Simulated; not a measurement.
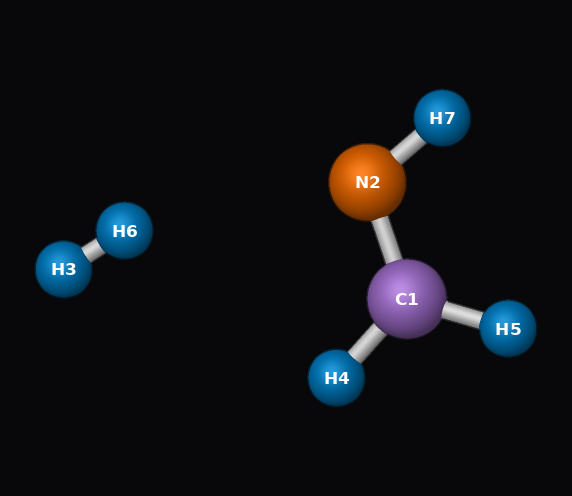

The questions are on Mulliken charges. The computed structure is the end point of a PBE0-D4/def2-TZVP optimisation. No frequency run is at hand to confirm it as a minimum. Level of theory: RKS PBE0-D4/def2-TZVP.

**Which atom carries the highest charge (most positive or least negative)?**

H7 (0.21 e).

**And the lowest?**

N2 (−0.32 e).

Give the Mulliken charges atom by atom.

| atom | value (e) |
| --- | --- |
| C1 | −0.12 |
| N2 | −0.32 |
| H3 | −0.03 |
| H4 | 0.13 |
| H5 | 0.11 |
| H6 | 0.02 |
| H7 | 0.21 |

Mulliken values depend strongly on the basis set and can even reverse the polarity of a bond.

Run time: the PBE0-D4/def2-TZVP run behind this (7 atoms in its input) needed 28 s (wall time) on 2 threads of Arm Neoverse V1. The host was shared, and the program was a development build.
